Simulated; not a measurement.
# Sr3SnO (model cell, started as antiperovskite): phonons and vibrational spectra

Aim: the phonons of Sr3SnO (model cell, started as antiperovskite) at a cell relaxed beforehand at this level. After the zone centre comes a 2×2×2 q mesh on a 8×8×8 k mesh.

Calculated with an electronic-structure code; DFT PBEsol, scalar-relativistic, plane waves, PAW; PAW set soft_1.

## (1) Set-up

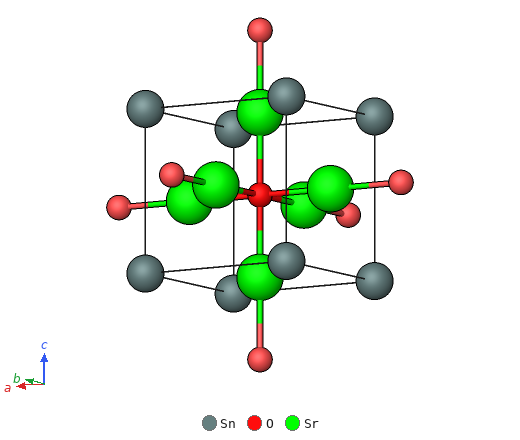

Start, viewed from a free direction; tin teal, oxygen red, strontium green. Some periodic images of atoms are drawn too.

## (2) Linear response at the zone centre

The cell comes from relaxations at this level that are not shown. The zone centre comes first: it holds the modes that light can see, as far as symmetry allows. No field response is asked, since the mesh shows no gap.

Contents of input.yaml:

```yaml
crystal:
  lattice:
    - [5.0922358526, 0.0, 0.0]
    - [0.0, 5.0922358526, 0.0]
    - [0.0, 0.0, 5.0922358526]
  atoms:
    - { symbol: Sn, position: [0.0, 0.0, 0.0] }
    - { symbol: O, position: [0.5, 0.5, 0.5] }
    - { symbol: Sr, position: [0.5, 0.5, 0.0] }
    - { symbol: Sr, position: [0.5, 0.0, 0.5] }
    - { symbol: Sr, position: [0.0, 0.5, 0.5] }
kpoints:
  mp_grid: { grid: [8, 8, 8] }
hamiltonian:
  xc: pbesol
  pseudopotentials: { kind: paw, paw: { folder: soft_1 }, xc_functional: pbe }
scf:
  occupations: { method: methfessel_paxton, width: 0.2 }
output:
  eigenvalues: true
phonons:
  method: dfpt
```

Run with:

```
$ dft run input.yaml --threads 4 --pin off --max-ram 16384MiB --backend cpu --events-out ev --progress --plain --runs-dir out
```

Numbers of over 12 decimals in the logs are rounded to 6 here.

Output:

```text
zone centre: on kpoints.mp_grid the ground state, and the responses unless they are solved on pairs of k-points, stand on 125 of the mesh's 512 k-points, reduced under 8 symmetry operations, with k and −k counted as one. Each operation leaves every solved displacement unchanged or reverses it
Engine: dft, aarch64-unknown-linux-gnu
Pseudopotentials: kind: paw
Pseudopotential: Sn, paw, valence charge 14, recommended cutoff 420 eV (normal), soft_1/Sn.paw
Pseudopotential: O, paw, valence charge 6, recommended cutoff 420 eV (normal), soft_1/O.paw
Pseudopotential: Sr, paw, valence charge 10, recommended cutoff 420 eV (normal), soft_1/Sr.paw
Functional definition: PBEsol
  exchange = pbesol_x
  correlation = pbesol_c
Crystal: 5 atoms, lattice volume = 132.046 Å³
Basis set: ecut = 420 eV, 2553 PW (Γ), exchange–correlation on 72×72×72 points (8 copies of the dense FFT grid, shifted against one another)
Bands: 30, of which v1, the nominal top of the filled ones, is band 25 counted from 1 (24 counted from 0)
Symmetry: 48 space group operations
k-points: 125 of 512 (irreducible under 8 space group operations)
Non-local potential: Sn, projectors of the file, l = 0: 2, l = 1: 2, l = 2: 2, l = 3: 1
Non-local potential: O, projectors of the file, l = 0: 2, l = 1: 2, l = 2: 1
Non-local potential: Sr, projectors of the file, l = 0: 3, l = 1: 2, l = 2: 2
PAW form: soft (Blöchl's): semilocal exchange-correlation on the pseudo side does not see the compensation charge
PAW frozen core: Sn, regenerated for the run's functional, and the local potential with it (the file was generated under x = pbe(κ = 0.804, μ = 0.219515), c = pbe(β = 0.066725))
PAW frozen core: O, regenerated for the run's functional, and the local potential with it (the file was generated under x = pbe(κ = 0.804, μ = 0.219515), c = pbe(β = 0.066725))
PAW frozen core: Sr, regenerated for the run's functional, and the local potential with it (the file was generated under x = pbe(κ = 0.804, μ = 0.219515), c = pbe(β = 0.066725))
PAW one-centre angular grid: Sn, 590 points (default); XC on 64 Gauss nodes
PAW one-centre angular grid: O, 110 points (default); XC on 64 Gauss nodes
PAW one-centre angular grid: Sr, 110 points (default); XC on 64 Gauss nodes
Initial density: superposition of atomic densities (chi_scale 0.1, normalization cell, long waves kept (reshape's long-wave potential 0.00 eV rms))
Initial wavefunctions: pseudopotential atomic-orbital guess
Functional: x = pbesol(κ = 0.804, μ = 0.123457), c = pbesol(β = 0.046)
SCF iter   1: F=—  HF=-16995.416485 eV  |F-HF|=—  |Δ(HF+E_count)|=         —  Δρ=1.04e-1  dr2=1.53e1  ethr=3.10e-3  ⟨swp⟩=9.8  Hψ=48901  notcnv=0
automatic band count: the SCF goes on with 35 bands, as 30 were too few: they end inside the smearing window of the response
preconditioner: auto → Kerker (q_TF=auto, 2.321 Å⁻¹)  [metal: Δε(μ)=0.002 eV  Ē_g=15.990 eV  σ=0.200 eV  W_gap=0.01  n_scr=26 (ndim 8)  ℏωp=21.4 eV  f_vac=0.000  D(μ)=0.33/eV (n_scr^D=0)]
SCF iter   2: F=—  HF=-16993.083977 eV  |F-HF|=—  |Δ(HF+E_count)|=    2.33e0  S|Δr|=    0.00e0  Δρ=3.31e-2  dr2=2.04e0  ethr=3.10e-3  ⟨swp⟩=3.0  Hψ=9606  notcnv=0  defer=511
preconditioner: auto → Resta (q_TF=auto, 2.321 Å⁻¹)  ε∞=2.7  [insulator: Δε(μ)=0.260 eV  Ē_g=16.380 eV  σ=0.200 eV  W_gap=0.67  n_scr=26 (ndim 8)  ℏωp=21.4 eV  f_vac=0.000  D(μ)=0.26/eV (n_scr^D=0)  ε∞_Penn≈2.7]
SCF iter   3: F=—  HF=-16992.752661 eV  |F-HF|=—  |Δ(HF+E_count)|=   3.31e-1  S|Δr|=    0.00e0  Δρ=7.16e-3  dr2=1.44e-1  ethr=3.10e-3  ⟨swp⟩=2.3  Hψ=6172  notcnv=0  defer=529
SCF iter   4: F=—  HF=-16992.720757 eV  |F-HF|=—  |Δ(HF+E_count)|=   3.19e-2  S|Δr|=    0.00e0  Δρ=1.63e-3  dr2=3.10e-3  ethr=2.88e-4  ⟨swp⟩=2.2  Hψ=7426  notcnv=0  defer=507
SCF iter   5: F=—  HF=-16992.720500 eV  |F-HF|=—  |Δ(HF+E_count)|=   2.57e-4  S|Δr|=    0.00e0  Δρ=4.35e-4  dr2=2.19e-4  ethr=6.20e-6  ⟨swp⟩=2.2  Hψ=7126  notcnv=0  defer=501
SCF iter   6: F=—  HF=-16992.720527 eV  |F-HF|=—  |Δ(HF+E_count)|=   2.74e-5  S|Δr|=    0.00e0  Δρ=1.30e-4  dr2=3.03e-5  ethr=4.37e-7  ⟨swp⟩=2.0  Hψ=6629  notcnv=0  defer=501
SCF iter   7: F=—  HF=-16992.720519 eV  |F-HF|=—  |Δ(HF+E_count)|=   8.57e-6  S|Δr|=    0.00e0  Δρ=2.90e-5  dr2=1.39e-6  ethr=6.05e-8  ⟨swp⟩=2.0  Hψ=6626  notcnv=0  defer=501
SCF iter   8: F=—  HF=-16992.720518 eV  |F-HF|=—  |Δ(HF+E_count)|=   1.76e-7  S|Δr|=    0.00e0  Δρ=6.70e-6  dr2=9.22e-8  ethr=2.78e-9  ⟨swp⟩=2.1  Hψ=4694  notcnv=0  defer=501
SCF iter   9: F=—  HF=-16992.720518 eV  |F-HF|=—  |Δ(HF+E_count)|=   2.66e-9  S|Δr|=    0.00e0  Δρ=1.04e-6  dr2=1.49e-9  ethr=1.84e-10  ⟨swp⟩=2.0  Hψ=4863  notcnv=0  defer=501
SCF iter  10: F=—  HF=-16992.720518 eV  |F-HF|=—  |Δ(HF+E_count)|=  4.15e-10  S|Δr|=    0.00e0  Δρ=1.68e-7  dr2=2.51e-11  ethr=2.98e-12  ⟨swp⟩=2.1  Hψ=6901  notcnv=0  defer=501
SCF iter  11: F=-16992.720518 eV  HF=-16992.720518 eV  |F-HF|=1.09e-11  |Δ(HF+E_count)|=  3.64e-12  S|Δr|=    0.00e0  Δρ=7.34e-8  dr2=5.52e-12  ethr=1.00e-12  ⟨swp⟩=16.6  Hψ=30089  notcnv=0
SCF 1 converged in 11 iterations: F = -16992.720518 eV  dr2 = 5.52e-12
  greatest PAW one-centre occupation: 0.990 electrons in one spin orbital (limit 2), on the Sn atom at site 0 (counted from 0), in its partial waves of l = 2
DFPT response loops at Γ: preconditioner auto → Kerker (q_TF=auto, 2.321 Å⁻¹) (partly filled bands, converged f_vac=0.000); β = 1.00, the filter's whole step (`scf.mixing.beta` (0.50) is not read by the response loops under this deck's `scf.mixing.preconditioner`; to damp them name `kerker` or `kerker_dos`, under which they read `scf.mixing.beta`, and type it under 1.00, their step now; both keys bind the ground state too); Broyden in place of MSR1
SCF converged after 11 iterations
Stability not checked: this state was not tested for a lower state beside it, because cold or Methfessel-Paxton smearing, or corrected tetrahedra, fill the levels in a way that the test cannot read (fill_not_monotonic; see scf.lower_state_search)
Free energy (F): -16992.720518 eV
Harris-Foulkes:  -16992.720518 eV  (|F-HF|=1.09e-11)
Internal energy: -16992.720954 eV  (E = F + TS)
E sigma→0 (E₀):  -16992.720627 eV
Entropy (-TS):   0.000436 eV (0.087 meV/atom)
Fermi energy:    9.435821 eV
--- Per-component energies (eV) ---
  E_band       = -346.030814
  E_kinetic    = 1039.121400
  E_local      = -3415.816490  (includes V_loc(G=0)·N_el)
  E_nonlocal   = 902.008071
  E_hartree    = 1132.905923
  E_xc         = -719.052419
  E_vxc        = -640.563719  (∫ρ·V_xc dr)
  E_paw        = -12373.114367  (= ΣΔE_a)
  E_vpaw       = -496.592975  (= ΣTr[D̂ρ^β])
  E_aug_tail   = 0.001010  (compensation charges beyond the density's cutoff)
  E_ewald      = -3559.497253
  E_core_change = 0.723171  (= ΣΔE_core)
  E_smearing   = 0.000436  (= −TS)
  E_closure    = 0.000000  (closes the sum)
  Σ components = -16992.720518   (vs F -16992.720518, Δ=0.00e0)
--- Band table (eV; the first three rows and the last of 125) ---
  k-point 0: bands = [... 21 lower, 5.9763, 9.3262, 9.3262, 9.6377, 9.6377, 9.6377, 10.0561, 10.0561, ... 6 higher]
  k-point 1: bands = [... 21 lower, 5.9559, 8.5283, 9.3180, 9.3180, 9.4603, 10.0040, 10.1114, 10.4965, ... 6 higher]
  k-point 2: bands = [... 21 lower, 5.9084, 7.5658, 8.9702, 8.9702, 9.8380, 10.2640, 10.4618, 11.2089, ... 6 higher]
  k-point 124: bands = [... 21 lower, 4.4909, 8.4793, 8.4793, 8.4793, 10.3823, 10.3823, 10.3823, 12.3631, ... 6 higher]
--- Phonons (Γ-DFPT): 4 representative perturbations + reference, on 125 of 512 k-points (Σ response iterations 12) ---
  k mesh reduced under 8 symmetry operations, with k and −k counted as one. Each operation leaves every solved displacement unchanged or reverses it
  ASR residual: 9.141e-5 → 0.000e0 eV/Å²; symmetrization residual: 2.845e-6 eV/Å²
  ASR residual per site (eV/Å²): 1.18e-5 9.14e-5 6.63e-5 6.63e-5 6.63e-5
  Γ frequencies (cm⁻¹): 0.00 0.00 0.00 85.44 85.44 85.44 85.47 85.47 85.47 160.40 160.40 160.40 246.71 246.71 246.71
  non-analytic LO–TO correction: not included (Born effective charges unavailable; polar crystals: no LO–TO splitting at Γ)
```

Elapsed: 70 s, on 4 threads of Arm Neoverse V1, shared host; peak memory 1.8 GiB.

This step gave:

```
volume per atom                                         : 26.41 Å³
gap on the k-mesh                                       : 0 eV
sum-rule residual before enforcement                    : 9.14e-5 eV/Å²
point group                                             : m-3m
highest optical mode at the zone centre (no LO-TO term) : 246.7 cm⁻¹
lowest optical zone-centre mode                         : 85.44 cm⁻¹
```

Patterns of degenerate modes are one choice out of their space. Modes at Γ, with each element's share of the kinetic energy:

```csv
mode,frequency (cm⁻¹),symmetry,Sn %,O %,Sr %
1,0.0,acoustic,30,4,66
2,0.0,acoustic,30,4,66
3,0.0,acoustic,30,4,66
4,85.4,T1u,70,0,30
5,85.4,T1u,70,0,30
6,85.4,T1u,70,0,30
7,85.5,T2u,0,0,100
8,85.5,T2u,0,0,100
9,85.5,T2u,0,0,100
10,160.4,T1u,0,0,100
11,160.4,T1u,0,0,100
12,160.4,T1u,0,0,100
13,246.7,T1u,0,96,4
14,246.7,T1u,0,96,4
15,246.7,T1u,0,96,4
```

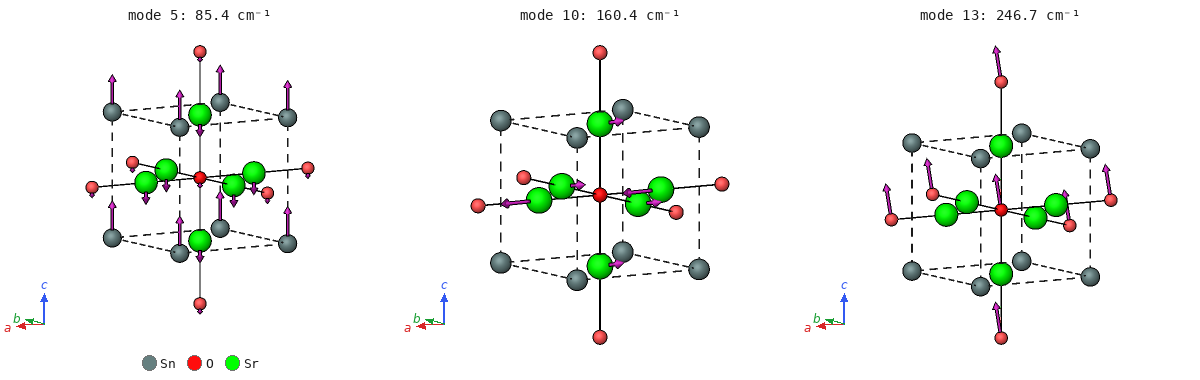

Displacement patterns of modes 5, 10 and 13 at Γ; arrows are exaggerated. Some periodic images of atoms are drawn too.

Before it was imposed, the acoustic sum rule was missed by 9.1e-5 eV/Å². Small misses are needed for a sound result but don't prove that mesh and cutoff are converged. The lowest optical mode is real, 85.4 cm⁻¹.

(Part 1 of 2 ends here.)

[Logs are printed without paths, hosts, clocks, repeated set-up lines and the standing remarks that a program may print on its own settings, such as how far it seeks lower states.]

[Hosts, paths, dates, database ids (printed as entryN), source tags and the programs' standing remarks are cut or masked in the printed files.]
